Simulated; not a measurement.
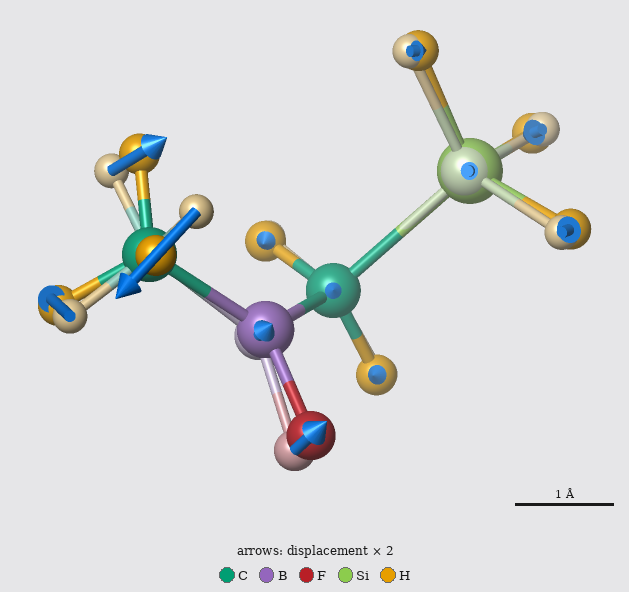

This is a relaxation of C2H8BFSi. The starting structure is drawn faded, the final one solid; blue arrows show the displacements, 2 times their true length. The two geometries are superimposed by the best rigid fit.

A ball-and-stick model, seen from a free direction.

The start comes from PBE-D4/def2-SVP.

Method: RKS PBE0-D4/def2-TZVP.

Input
```yaml
crystal:
  periodic: [false, false, false]
  atoms:
    - {symbol: C, position_ang: [0.980115, -0.807036, 1.468354]}
    - {symbol: B, position_ang: [0.577349, -0.919758, -0.048225]}
    - {symbol: F, position_ang: [1.512637, -1.394626, -0.900223]}
    - {symbol: C, position_ang: [-0.782718, -0.442409, -0.660627]}
    - {symbol: Si, position_ang: [-0.756991, 1.446313, -0.892239]}
    - {symbol: H, position_ang: [1.521815, -1.712727, 1.813360]}
    - {symbol: H, position_ang: [0.132736, -0.603731, 2.151661]}
    - {symbol: H, position_ang: [1.701832, 0.035411, 1.577092]}
    - {symbol: H, position_ang: [-1.636618, -0.648607, 0.018424]}
    - {symbol: H, position_ang: [-0.981380, -0.894078, -1.654856]}
    - {symbol: H, position_ang: [-0.584554, 2.131025, 0.437644]}
    - {symbol: H, position_ang: [0.381935, 1.852351, -1.788121]}
    - {symbol: H, position_ang: [-2.045759, 1.923172, -1.507246]}
basis:
  gaussian: {orbitals: def2-TZVP}
hamiltonian: {xc: pbe0, dispersion: d4}
relax: {f_tol: 0.005, max_steps: 150}
```

Command:
```bash
dft run in.yaml --threads 4 --pin off --events-out ev --progress --plain --max-ram 10444MiB
```

Atoms of which element are displaced furthest, and by how much?

Answer. Hydrogen: up to 0.64 Å, against 0.29 Å for fluorine.

Describe the change and its energy.

Answer. The largest move after the best rigid fit is that of H8, 0.64 Å. Largest moves by element: H 0.64 Å, F 0.29 Å, B 0.15 Å, Si 0.09 Å, C 0.07 Å. Some distances before and after: C4–Si5 1.903 → 1.883 Å, Si5–H12 1.505 → 1.486 Å, Si5–H11 1.506 → 1.488 Å, C1–H7 1.107 → 1.091 Å. Bond angles that change, for instance: B2–C1–H8 108.3° → 112.1°, B2–C1–H6 111.5° → 108.2°, H6–C1–H7 109.4° → 107.0°. Among other motions, groups turn about C1–B2 by about 35°. The energy falls by 1.08 kcal/mol in 27 accepted moves (30 points after the start). Largest force component: 0.47 eV/Å at the start, 0.0038 eV/Å at the end. The line search rejected the trial steps at points 4, 12, 29 of the run, counted from 0. The run took 54 s on 4 threads of Intel Xeon 6975P-C, with other jobs on the host.
